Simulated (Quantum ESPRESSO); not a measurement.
# Band extrema and thermoelectric coefficients of ZnH2 (invented, CdI2 type)

How do electrons and holes move in ZnH2 (invented, CdI2 type)? Find the band edges, their curvature and the transport coefficients against doping.

Program: Quantum ESPRESSO 7.5. Level of theory: DFT PBEsol, scalar-relativistic, plane waves, GBRV ultrasoft pseudopotentials. Results are calculated unless marked as measured.

## (1) The structure

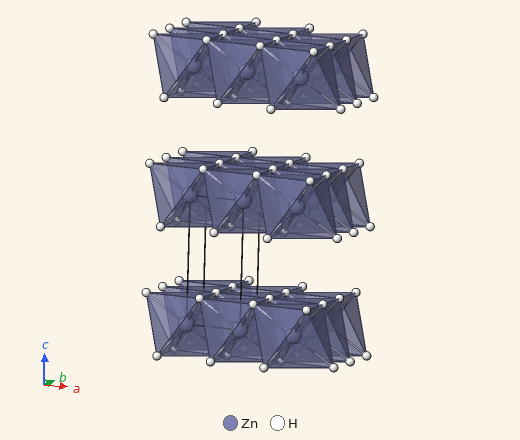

The cell as given, slightly off an axis (zinc blue, hydrogen white). 2×2×2 cells are drawn. Some periodic images of atoms are drawn too.

## (2) A first look on a coarse mesh

A cheap first run: it tells metal from semiconductor and sets the mesh and the occupations of what follows.

Input file probe.in:

```
 &control
    calculation='scf',
    prefix='x',
    outdir='./tmp',
    pseudo_dir='./pseudo',
    tprnfor=.true.,
    tstress=.true.,
    verbosity='high',
 /
 &system
    ibrav=0,
    nat=3,
    ntyp=2,
    ecutwfc=45.0,
    ecutrho=270.0,
    occupations='smearing',
    smearing='gaussian',
    degauss=0.01,
 /
 &electrons
    conv_thr=1.0d-07,
    mixing_beta=0.7,
    electron_maxstep=100,
 /
ATOMIC_SPECIES
 Zn     65.3800  Zn.upf
 H       1.0080  H.upf
CELL_PARAMETERS angstrom
     3.026417123    0.000000000    0.000000000
    -1.513208562    2.620954111    0.000000000
     0.000000000    0.000000000    5.371060000
ATOMIC_POSITIONS crystal
 Zn     0.000000000   0.000000000   0.000000000
 H      0.333333333   0.666666667   0.230035000
 H      0.666666667   0.333333333   0.769965000
K_POINTS automatic
 6 6 4 0 0 0
```

On the command line:

```console
$ OMP_NUM_THREADS=1 mpirun -n 4 pw.x -nk 4 -in probe.in > probe.out
```

What it wrote:

```text
Program PWSCF v.7.5

     This program is part of the open-source Quantum ESPRESSO suite
     for quantum simulation of materials; please cite
         "P. Giannozzi et al., J. Phys.:Condens. Matter 21 395502 (2009);
         "P. Giannozzi et al., J. Phys.:Condens. Matter 29 465901 (2017);
         "P. Giannozzi et al., J. Chem. Phys. 152 154105 (2020);
     in publications or presentations arising from this work. More details at

     Message from routine setup:
     using ibrav=0 with symmetry is DISCOURAGED, use correct ibrav instead

     G-vector sticks info
     --------------------
     sticks:   dense  smooth     PW     G-vecs:    dense   smooth      PW
     Sum         595     409    121                21443    11695    2029

     Using Slab Decomposition

     bravais-lattice index     =            0
     lattice parameter (alat)  =       5.7191  a.u.
     unit-cell volume          =     287.5046 (a.u.)^3
     number of atoms/cell      =            3
     number of atomic types    =            2
     number of electrons       =        22.00
     number of Kohn-Sham states=           15
     kinetic-energy cutoff     =      45.0000  Ry
     charge density cutoff     =     270.0000  Ry
     scf convergence threshold =      1.0E-07
     mixing beta               =       0.7000
     number of iterations used =            8  plain     mixing
     Exchange-correlation= SLA  PW   PSX  PSC
                           (   1   4  10   8   0   0   0)

     celldm(1)=   5.719100  celldm(2)=   0.000000  celldm(3)=   0.000000
     celldm(4)=   0.000000  celldm(5)=   0.000000  celldm(6)=   0.000000

     crystal axes: (cart. coord. in units of alat)
               a(1) = (   1.000000   0.000000   0.000000 )
               a(2) = (  -0.500000   0.866025   0.000000 )
               a(3) = (   0.000000   0.000000   1.774726 )

     reciprocal axes: (cart. coord. in units 2 pi/alat)
               b(1) = (  1.000000  0.577350 -0.000000 )
               b(2) = (  0.000000  1.154701  0.000000 )
               b(3) = (  0.000000 -0.000000  0.563467 )

     PseudoPot. # 1 for Zn read from file:
     ./pseudo/Zn.upf
     Pseudo is Ultrasoft, Zval = 20.0
     Using radial grid of  943 points,  6 beta functions with:
                l(1) =   0
                l(2) =   0
                l(3) =   1
                l(4) =   1
                l(5) =   2
                l(6) =   2
     Q(r) pseudized with  8 coefficients,  rinner =    1.100   1.100   1.100
                                                       1.100   1.100

     PseudoPot. # 2 for H  read from file:
     ./pseudo/H.upf
     Pseudo is Ultrasoft, Zval =  1.0
     Using radial grid of  615 points,  2 beta functions with:
                l(1) =   0
                l(2) =   0
     Q(r) pseudized with  8 coefficients,  rinner =    0.700

     atomic species   valence    mass     pseudopotential
     Zn               20.00    65.38000     Zn( 1.00)
     H                 1.00     1.00800     H ( 1.00)

     12 Sym. Ops., with inversion, found

                                    s                        frac. trans.

      isym =  1     identity

 cryst.   s( 1) = (     1          0          0      )
                  (     0          1          0      )
                  (     0          0          1      )

 cart.    s( 1) = (  1.0000000 -0.0000000  0.0000000 )
                  (  0.0000000  1.0000000  0.0000000 )
                  (  0.0000000  0.0000000  1.0000000 )

      isym =  2     180 deg rotation - cart. axis [1,0,0]

 cryst.   s( 2) = (     1          0          0      )
                  (    -1         -1          0      )
                  (     0          0         -1      )

 cart.    s( 2) = (  1.0000000  0.0000000  0.0000000 )
                  (  0.0000000 -1.0000000  0.0000000 )
                  (  0.0000000  0.0000000 -1.0000000 )

      isym =  3     120 deg rotation - cryst. axis [0,0,1]

 cryst.   s( 3) = (     0          1          0      )
                  (    -1         -1          0      )
                  (     0          0          1      )

 cart.    s( 3) = ( -0.5000000 -0.8660254  0.0000000 )
                  (  0.8660254 -0.5000000  0.0000000 )
                  (  0.0000000  0.0000000  1.0000000 )

      isym =  4     120 deg rotation - cryst. axis [0,0,-1]

 cryst.   s( 4) = (    -1         -1          0      )
                  (     1          0          0      )
                  (     0          0          1      )

 cart.    s( 4) = ( -0.5000000  0.8660254  0.0000000 )
                  ( -0.8660254 -0.5000000  0.0000000 )
                  (  0.0000000  0.0000000  1.0000000 )

      isym =  5     180 deg rotation - cryst. axis [0,1,0]

 cryst.   s( 5) = (    -1         -1          0      )
[...]
cart.    s( 5) = ( -0.5000000 -0.8660254  0.0000000 )
[...]
isym =  6     180 deg rotation - cryst. axis [1,1,0]

 cryst.   s( 6) = (     0          1          0      )
[...]
cart.    s( 6) = ( -0.5000000  0.8660254  0.0000000 )
[...]
isym =  7     inversion

 cryst.   s( 7) = (    -1          0          0      )
[...]
cart.    s( 7) = ( -1.0000000  0.0000000  0.0000000 )
[...]
isym =  8     inv. 180 deg rotation - cart. axis [1,0,0]

 cryst.   s( 8) = (    -1          0          0      )
[...]
cart.    s( 8) = ( -1.0000000 -0.0000000  0.0000000 )
[...]
isym =  9     inv. 120 deg rotation - cryst. axis [0,0,1]

 cryst.   s( 9) = (     0         -1          0      )
[...]
cart.    s( 9) = (  0.5000000  0.8660254  0.0000000 )
[...]
isym = 10     inv. 120 deg rotation - cryst. axis [0,0,-1]

 cryst.   s(10) = (     1          1          0      )
[...]
cart.    s(10) = (  0.5000000 -0.8660254  0.0000000 )
[...]
isym = 11     inv. 180 deg rotation - cryst. axis [0,1,0]

 cryst.   s(11) = (     1          1          0      )
                  (     0         -1          0      )
                  (     0          0          1      )

 cart.    s(11) = (  0.5000000  0.8660254  0.0000000 )
                  (  0.8660254 -0.5000000  0.0000000 )
                  (  0.0000000  0.0000000  1.0000000 )

      isym = 12     inv. 180 deg rotation - cryst. axis [1,1,0]

 cryst.   s(12) = (     0         -1          0      )
                  (    -1          0          0      )
                  (     0          0          1      )

[...]
k = 0.0000-0.5774-0.2817 (  1476 PWs)   bands (ev):

[...]
occupation numbers
[...]
k = 0.1667 0.2887 0.0000 (  1470 PWs)   bands (ev):

[...]
occupation numbers
[...]
k = 0.1667 0.2887 0.1409 (  1465 PWs)   bands (ev):

[...]
occupation numbers
[...]
k = 0.1667 0.2887-0.2817 (  1456 PWs)   bands (ev):

[...]
occupation numbers
[...]
k = 0.1667 0.4811 0.0000 (  1457 PWs)   bands (ev):

[...]
occupation numbers
[...]
k = 0.1667 0.4811 0.1409 (  1474 PWs)   bands (ev):

[...]
occupation numbers
[...]
k = 0.1667 0.4811-0.2817 (  1474 PWs)   bands (ev):

[...]
occupation numbers
[...]
k = 0.3333 0.5774 0.0000 (  1452 PWs)   bands (ev):

[...]
occupation numbers
[...]
k = 0.3333 0.5774 0.1409 (  1479 PWs)   bands (ev):

[...]
occupation numbers
[...]
k = 0.3333 0.5774-0.2817 (  1506 PWs)   bands (ev):

  -123.0971 -77.4331 -77.4252 -77.4252  -4.6042  -4.6042  -4.3744  -4.3744
    -4.2243   0.7722   0.7722   3.1064   6.7611   6.7611   7.4520

     occupation numbers
     1.0000   1.0000   1.0000   1.0000   1.0000   1.0000   1.0000   1.0000
     1.0000   1.0000   1.0000   0.0000   0.0000   0.0000   0.0000

          k = 0.0000 0.1925-0.1409 (  1453 PWs)   bands (ev):

  -123.0973 -77.4332 -77.4226 -77.4217  -5.2118  -4.5047  -4.3452  -4.3418
    -4.2302  -4.2121  -0.7815   6.2525   9.9035  11.7269  13.6973

     occupation numbers
     1.0000   1.0000   1.0000   1.0000   1.0000   1.0000   1.0000   1.0000
     1.0000   1.0000   1.0000   0.0000   0.0000   0.0000   0.0000

          k = 0.0000 0.3849-0.1409 (  1460 PWs)   bands (ev):

  -123.0972 -77.4330 -77.4252 -77.4224  -4.8625  -4.5342  -4.2829  -4.2466
    -4.1505  -3.1222   0.6916   5.4003   6.7869   9.8352  11.9337

     occupation numbers
     1.0000   1.0000   1.0000   1.0000   1.0000   1.0000   1.0000   1.0000
     1.0000   1.0000   1.0000   0.0000   0.0000   0.0000   0.0000

          k =-0.1667 0.4811-0.1409 (  1474 PWs)   bands (ev):

  -123.0971 -77.4330 -77.4259 -77.4234  -4.8058  -4.5192  -4.3660  -4.2693
    -4.1768  -1.4294   1.2160   4.2466   6.1080   8.5466   9.8663

     occupation numbers
     1.0000   1.0000   1.0000   1.0000   1.0000   1.0000   1.0000   1.0000
     1.0000   1.0000   1.0000   0.0000   0.0000   0.0000   0.0000

     the Fermi energy is     1.9528 ev

!    total energy              =    -463.42407199 Ry
     estimated scf accuracy    <       0.00000006 Ry
     smearing contrib. (-TS)   =      -0.00000000 Ry
     internal energy E=F+TS    =    -463.42407199 Ry

     The total energy is F=E-TS. E is the sum of the following terms:
     one-electron contribution =    -542.55046544 Ry
     hartree contribution      =     271.50686885 Ry
     xc contribution           =     -42.85692883 Ry
     ewald contribution        =    -149.52354657 Ry

     convergence has been achieved in   6 iterations

     Forces acting on atoms (cartesian axes, Ry/au):

     atom    1 type  1   force =     0.00000000    0.00000000    0.00000000
     atom    2 type  2   force =     0.00000000   -0.00000000   -0.04660703
     atom    3 type  2   force =     0.00000000    0.00000000    0.04660703
     The non-local contrib.  to forces
     atom    1 type  1   force =     0.00000000    0.00000000    0.00000000
     atom    2 type  2   force =     0.00000000    0.00000000   -0.02894620
     atom    3 type  2   force =     0.00000000   -0.00000000    0.02894620
     The ionic contribution  to forces
     atom    1 type  1   force =    -0.00000000   -0.00000000   -0.00000000
     atom    2 type  2   force =     0.00000000   -0.00000000    3.67896314
     atom    3 type  2   force =    -0.00000000    0.00000000   -3.67896314
     The local contribution  to forces
     atom    1 type  1   force =     0.00000000    0.00000000    0.00000000
     atom    2 type  2   force =     0.00000000   -0.00000000   -3.69662585
     atom    3 type  2   force =    -0.00000000    0.00000000    3.69662585
     The core correction contribution to forces
     atom    1 type  1   force =     0.00000000    0.00000000    0.00000000
     atom    2 type  2   force =     0.00000000    0.00000000    0.00000000
     atom    3 type  2   force =     0.00000000    0.00000000    0.00000000
     The Hubbard contrib.    to forces
     atom    1 type  1   force =     0.00000000    0.00000000    0.00000000
     atom    2 type  2   force =     0.00000000    0.00000000    0.00000000
     atom    3 type  2   force =     0.00000000    0.00000000    0.00000000
     The SCF correction term to forces
     atom    1 type  1   force =    -0.00000000   -0.00000000   -0.00000000
     atom    2 type  2   force =    -0.00000000    0.00000000    0.00000188
     atom    3 type  2   force =     0.00000000   -0.00000000   -0.00000188

     Total force =     0.065912     Total SCF correction =     0.000003

     Computing stress (Cartesian axis) and pressure

          total   stress  (Ry/bohr**3)                   (kbar)     P=     -133.75
  -0.00094365  -0.00000000   0.00000000         -138.82       -0.00        0.00
  -0.00000000  -0.00094365   0.00000000           -0.00     -138.82        0.00
   0.00000000   0.00000000  -0.00084040            0.00        0.00     -123.63

     kinetic stress (kbar)  14191.90      0.00     -0.00
                                0.00  14191.90     -0.00
                               -0.00     -0.00  14282.83

     local   stress (kbar) -76348.07      0.00     -0.00
                                0.00 -76348.07      0.00
                               -0.00      0.00  73141.99

     nonloc. stress (kbar)  -1639.26     -0.00      0.00
                               -0.00  -1639.26      0.00
                                0.00      0.00  -1653.99

     hartree stress (kbar)  69517.72     -0.00     -0.00
                               -0.00  69517.72     -0.00
                               -0.00     -0.00   -115.79

     exc-cor stress (kbar)  -6996.45     -0.00     -0.00
                               -0.00  -6996.45     -0.00
                               -0.00     -0.00  -7002.51

     corecor stress (kbar)      0.00      0.00      0.00
                                0.00      0.00      0.00
                                0.00      0.00      0.00

     ewald   stress (kbar)   1135.35     -0.00      0.00
                               -0.00   1135.35     -0.00
                                0.00     -0.00 -78776.15

     hubbard stress (kbar)      0.00      0.00      0.00
                                0.00      0.00      0.00
                                0.00      0.00      0.00

     DFT-D   stress (kbar)      0.00      0.00      0.00
[...]
XDM     stress (kbar)      0.00      0.00      0.00
[...]
dft-nl  stress (kbar)      0.00      0.00      0.00
                                0.00      0.00      0.00
                                0.00      0.00      0.00

     TS-vdW  stress (kbar)      0.00      0.00      0.00
                                0.00      0.00      0.00
                                0.00      0.00      0.00

     MDB     stress (kbar)      0.00      0.00      0.00
                                0.00      0.00      0.00
                                0.00      0.00      0.00

     3D-RISM stress (kbar)      0.00      0.00      0.00
                                0.00      0.00      0.00
                                0.00      0.00      0.00

     Writing all to output data dir ./tmp/x.save/ :
     XML data file, charge density, pseudopotentials, collected wavefunctions

   JOB DONE.
```

The job ended after 3.2 s (4 MPI ranks of Intel Xeon Platinum 8375C at 2.90GHz (Ice Lake), shared host; peak memory 0.08 GiB; 12 s of CPU time).

A gap read on the k-mesh alone can miss the band edges.

Numbers from this step:

- free energy: -6305.2057 eV
- energy per atom: -2101.7352 eV
- volume per atom: 14.20 Å³
- pressure: -13.38 GPa
- gap on the ground-state mesh: 1.666 eV

Force by atom:

| atom | x (eV/Å) | y (eV/Å) | z (eV/Å) | size |
| --- | --- | --- | --- | --- |
| Zn1 | 0.00 | 0.00 | 0.00 | 0.00 |
| H2 | 0.00 | 0.00 | -1.20 | 1.20 |
| H3 | 0.00 | 0.00 | 1.20 | 1.20 |

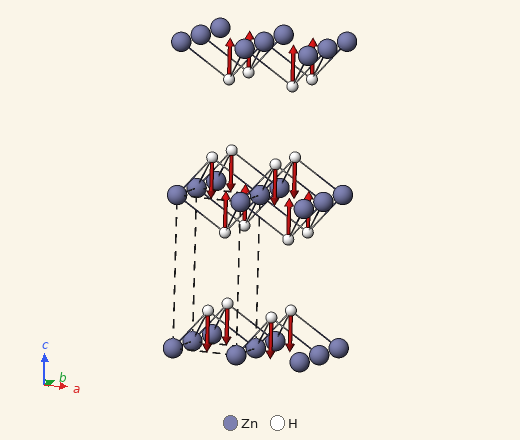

Force as arrows, the longest 1.20 eV/Å. Bonds to atoms that aren't drawn are left out. 2×2×2 cells are drawn. Some periodic images of atoms are drawn too.

The cell starts stretched (-13.4 GPa), and the mesh shows a gap of 1.67 eV.

(Continued in part 2 of 6.)

[Launcher and loader lines and one remark on files are left out of these logs.]

[Logs are printed without paths, hosts, clocks, repeated set-up lines and the standing remarks that a program may print on its own settings, such as how far it seeks lower states.]

[Hosts, paths, dates, database ids (printed as entryN), source tags and the programs' standing remarks are cut or masked in the printed files.]
